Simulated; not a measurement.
A series of calculations on BH$_{4}$O$_{3}$Cl

Part 1: Relaxation

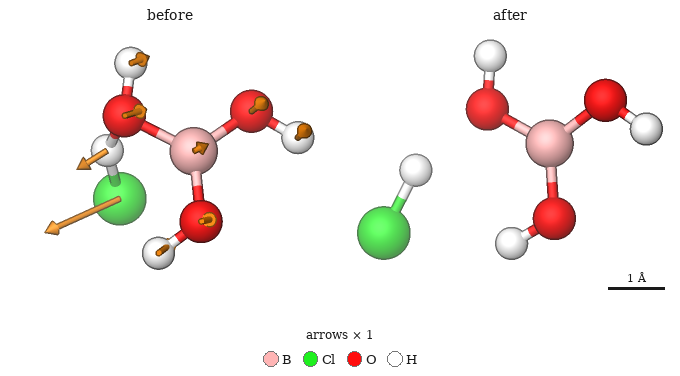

The structure of BH₄O₃Cl (started from a transition state, displaced along its imaginary mode) before (left) and after (right) a relaxation, at one scale. The orange arrows give the displacements, at their true length.

The picture is a ball-and-stick view, seen at a tilt.

Level of theory: RKS PBE0-D4/def2-TZVP.

The input:
```yaml
crystal:
  periodic: [false, false, false]
  atoms:
    - {symbol: B, position_ang: [-0.374836, 0.361538, 0.137122]}
    - {symbol: Cl, position_ang: [1.267049, -1.570938, -1.006072]}
    - {symbol: O, position_ang: [-0.572808, 1.008615, -1.052886]}
    - {symbol: O, position_ang: [-1.346355, -0.338580, 0.763083]}
    - {symbol: H, position_ang: [1.336808, -0.593807, 0.015760]}
    - {symbol: O, position_ang: [0.875835, 0.373317, 0.787558]}
    - {symbol: H, position_ang: [0.201430, 1.120797, -1.613518]}
    - {symbol: H, position_ang: [-2.169952, -0.401414, 0.271355]}
    - {symbol: H, position_ang: [0.782828, 0.040471, 1.697497]}
basis:
  gaussian: {orbitals: def2-TZVP}
hamiltonian: {xc: pbe0, dispersion: d4}
relax: {f_tol: 0.005, max_steps: 200}
```

Run as
```bash
dft run in.yaml --threads 4 --pin off --events-out ev --progress --plain --max-ram 9574MiB
```

What changed between the two?

Answer. Cl2 moves most after the best rigid fit: 1.68 Å. By element the largest moves are Cl 1.68 Å, H 1.16 Å, O 0.85 Å, B 0.35 Å. Among the contacts that change: B1–Cl2 2.782 → 3.679 Å, H5–O6 1.320 → 1.807 Å, Cl2–H5 1.416 → 1.304 Å, B1–O6 1.410 → 1.381 Å. Bond angles that change, for instance: B1–O6–H9 110.1° → 113.0°, O4–B1–O6 115.4° → 118.2°, B1–O3–H7 116.4° → 114.2°. Among other motions, groups turn about B1–O3 by about 25°. The energy falls by 0.693 eV in 18 geometry steps. The largest force component goes from 1.2 to 0.0033 eV/Å. Cost: 46 s on 4 threads of Arm Neoverse V1, on a shared host.

Part 2: Relaxation

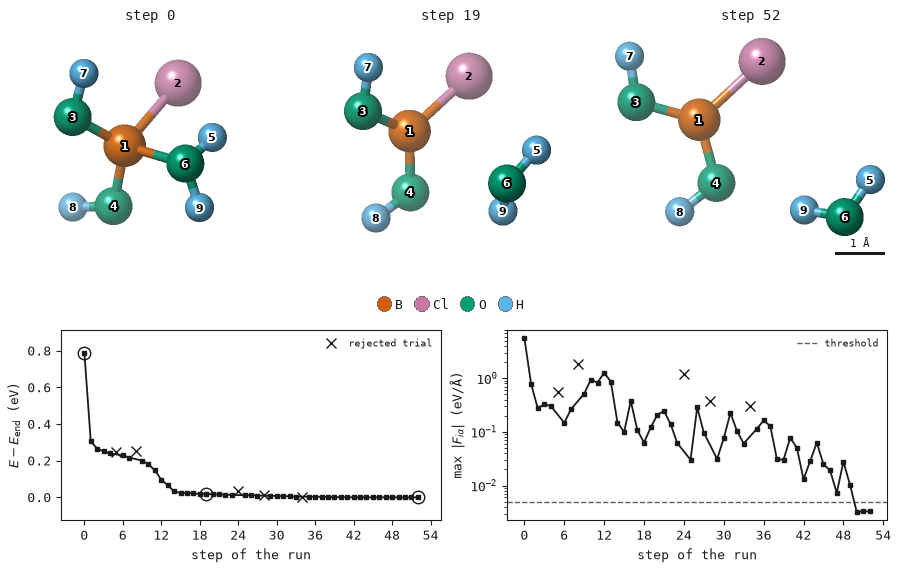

Frames of a relaxation of BH4O3Cl (started from a transition state, displaced along its imaginary mode), marked on the history of the run. The picture is a ball-and-stick view, seen at a tilt.

Level of theory: RKS PBE0-D4/def2-TZVP. (force threshold 0.005 eV/Å; at most 200 steps)

Q: What happens along the run?

A: After 47 accepted moves (52 points after the start) the energy has fallen by 0.789 eV. The largest force component goes from 5.5 to 0.0033 eV/Å. The line search rejected the trial steps at points 5, 8, 24, 28, 34 of the run, counted from 0. The atom that moves furthest after the best rigid fit is O6 (1.65 Å). By element the largest moves are O 1.65 Å, H 1.48 Å, Cl 0.93 Å, B 0.76 Å. Among the contacts that change: B1–O6 1.683 → 3.780 Å, B1–Cl2 1.944 → 1.768 Å, H5–O6 0.861 → 0.959 Å, B1–O3 1.400 → 1.352 Å. Bonds break, among them: B1–O6 (1.68 → 3.78 Å). Among the angles between lasting bonds that change: Cl2–B1–O3 113.0° → 121.7°, B1–O3–H7 109.6° → 114.0°, O3–B1–O4 117.0° → 120.7°. The run took 2 min on 4 threads of Arm Neoverse V1, on a shared host. From step 0 to 19: H and O atoms move most (0.71 Å), energy −0.770 eV. From step 19 to 52: H7 moves most (1.23 Å), energy −0.019 eV.

```json
{"step": "0", "E − E(0), eV": "0.0000", "largest force component, eV/Å": "5.5433", "note": ""}
{"step": "1", "E − E(0), eV": "-0.4834", "largest force component, eV/Å": "0.7903", "note": ""}
{"step": "2", "E − E(0), eV": "-0.5225", "largest force component, eV/Å": "0.2760", "note": ""}
{"step": "3", "E − E(0), eV": "-0.5383", "largest force component, eV/Å": "0.3289", "note": ""}
{"step": "4", "E − E(0), eV": "-0.5493", "largest force component, eV/Å": "0.3013", "note": ""}
{"step": "5", "E − E(0), eV": "-0.5423", "largest force component, eV/Å": "0.5570", "note": "rejected"}
{"step": "6", "E − E(0), eV": "-0.5598", "largest force component, eV/Å": "0.1474", "note": ""}
{"step": "7", "E − E(0), eV": "-0.5718", "largest force component, eV/Å": "0.2646", "note": ""}
{"step": "8", "E − E(0), eV": "-0.5340", "largest force component, eV/Å": "1.8282", "note": "rejected"}
{"step": "9", "E − E(0), eV": "-0.5882", "largest force component, eV/Å": "0.5169", "note": ""}
{"step": "10", "E − E(0), eV": "-0.6084", "largest force component, eV/Å": "0.9449", "note": ""}
{"step": "12", "E − E(0), eV": "-0.6927", "largest force component, eV/Å": "1.2698", "note": ""}
{"step": "14", "E − E(0), eV": "-0.7567", "largest force component, eV/Å": "0.1495", "note": ""}
{"step": "17", "E − E(0), eV": "-0.7677", "largest force component, eV/Å": "0.1075", "note": ""}
{"step": "19", "E − E(0), eV": "-0.7700", "largest force component, eV/Å": "0.1212", "note": ""}
{"step": "21", "E − E(0), eV": "-0.7729", "largest force component, eV/Å": "0.2462", "note": ""}
{"step": "23", "E − E(0), eV": "-0.7761", "largest force component, eV/Å": "0.0620", "note": ""}
{"step": "25", "E − E(0), eV": "-0.7767", "largest force component, eV/Å": "0.0302", "note": ""}
{"step": "28", "E − E(0), eV": "-0.7775", "largest force component, eV/Å": "0.3730", "note": "rejected"}
{"step": "30", "E − E(0), eV": "-0.7816", "largest force component, eV/Å": "0.0765", "note": ""}
{"step": "32", "E − E(0), eV": "-0.7832", "largest force component, eV/Å": "0.1027", "note": ""}
{"step": "34", "E − E(0), eV": "-0.7844", "largest force component, eV/Å": "0.3040", "note": "rejected"}
{"step": "37", "E − E(0), eV": "-0.7864", "largest force component, eV/Å": "0.1285", "note": ""}
{"step": "39", "E − E(0), eV": "-0.7876", "largest force component, eV/Å": "0.0305", "note": ""}
{"step": "41", "E − E(0), eV": "-0.7881", "largest force component, eV/Å": "0.0507", "note": ""}
{"step": "43", "E − E(0), eV": "-0.7885", "largest force component, eV/Å": "0.0286", "note": ""}
{"step": "45", "E − E(0), eV": "-0.7887", "largest force component, eV/Å": "0.0249", "note": ""}
{"step": "48", "E − E(0), eV": "-0.7888", "largest force component, eV/Å": "0.0277", "note": ""}
{"step": "50", "E − E(0), eV": "-0.7888", "largest force component, eV/Å": "0.0032", "note": ""}
{"step": "52", "E − E(0), eV": "-0.7888", "largest force component, eV/Å": "0.0033", "note": ""}
```

Part 3: Reaction

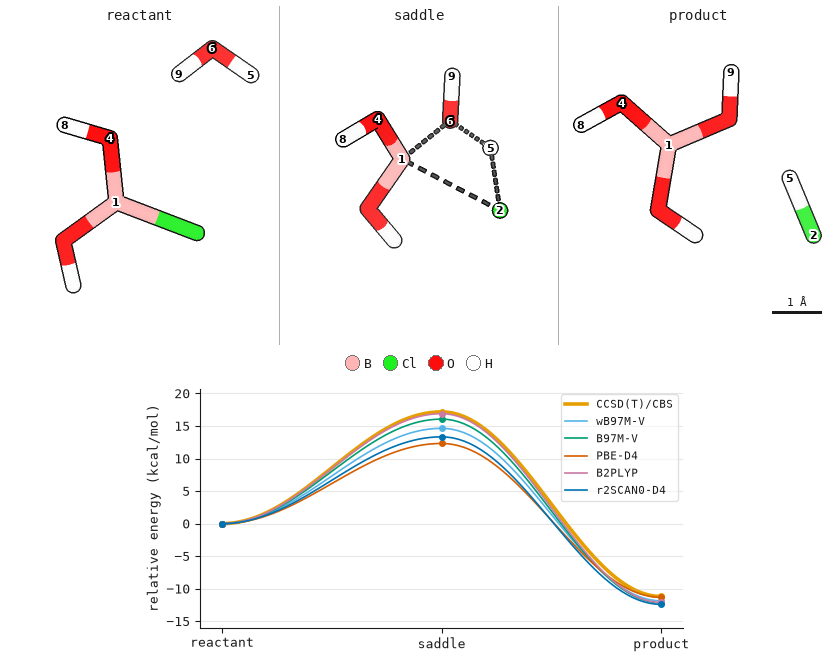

A reaction step of BH4O3Cl, with its energy diagram. A stick model, seen at a tilt. Dashed sticks mark bonds that form or break.

Stationary points at PBE0-D4/def2-TZVP, single-point energies with CCSD(T)/CBS, wB97M-V, B97M-V, PBE-D4, B2PLYP, r2SCAN0-D4 (def2-TZVPP where no basis is named). The energies are electronic, without zero-point or thermal terms, and both ends are the minima reached downhill from the saddle, with any fragments still in contact. CCSD(T)/CBS stands for a frozen-core estimate: MP2 correlation extrapolated from def2-TZVPP and def2-QZVPP, CCSD(T) minus MP2 from the smaller set.

Question: What happens, and what does it cost?

Answer: Counted by bonded pieces, the reactant holds BH₂ClO₂ + H₂O and the product holds BH₃O₃ + HCl. From the reactant over the saddle to the product, bonds form: B–O (3.78 → 1.53 → 1.38 Å), Cl–H (3.45 → 1.73 → 1.30 Å). Bonds break: B–Cl (1.77 → 2.36 → 3.68 Å), H–O (0.96 → 1.08 → 1.81 Å). The saddle has one imaginary mode, 435i cm⁻¹. With CCSD(T)/CBS the barrier is 17.2 kcal/mol from the reactant and 28.4 kcal/mol from the product, and the product lies 11.2 kcal/mol below the reactant.

```
      level  barrier from the reactant (kcal/mol)  barrier from the product (kcal/mol)  the product less the reactant (kcal/mol)
CCSD(T)/CBS                                  17.2                                 28.4                                     −11.2
    wB97M-V                                  14.6                                 26.5                                     −11.9
     B97M-V                                  16.1                                 28.2                                     −12.2
     PBE-D4                                  12.3                                 23.6                                     −11.3
     B2PLYP                                  16.9                                 29.0                                     −12.1
 r2SCAN0-D4                                  13.3                                 25.7                                     −12.4
```

Against CCSD(T)/CBS, B2PLYP comes closest on the barrier from the reactant (−0.3 kcal/mol) and PBE-D4 misses most (−4.9 kcal/mol).

Part 4: Path

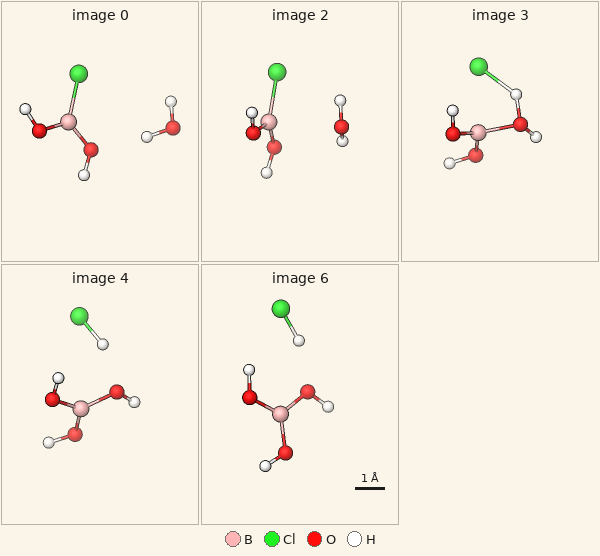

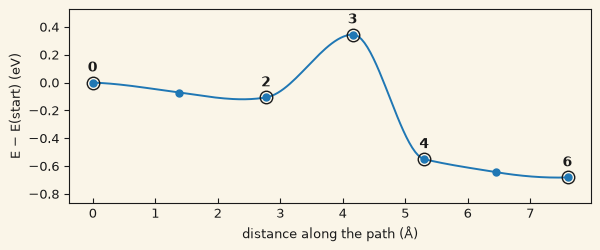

NEB run on BH4O3Cl. Images are numbered from 0 (start) to 6 (end). Style: ball-and-stick. Shown at a tilt.

These are results of an electronic-structure code, RKS PBE0-D4/def2-SVP, not measurements. Settings: 5 movable images; climbing image.

Read off the barrier and say what moves.

Answer. Breaking: B–Cl (1.77 → 3.68 Å), H–O (0.96 → 1.81 Å). Forming: B–O (3.78 → 1.38 Å), Cl–H (3.45 → 1.30 Å). Relative to the start the highest point is image 3 at +0.35 eV and the end lies at −0.68 eV, but the profile dips to −0.11 eV at image 2 on the way, so an end point isn't at the bottom of its valley along this path. The band converged in 20 iterations. The largest component of the band force went from 5.2 to 0.048 eV/Å. The climbing image converged on the top of the path. The largest force component is 0.24 eV/Å at the start and 0.20 eV/Å at the end; unless such forces sit on atoms held in place, that end is no minimum, and the barrier measured from it can be far off.

Cost: 2.8 min on 4 threads of Arm Neoverse V1, on a shared host.
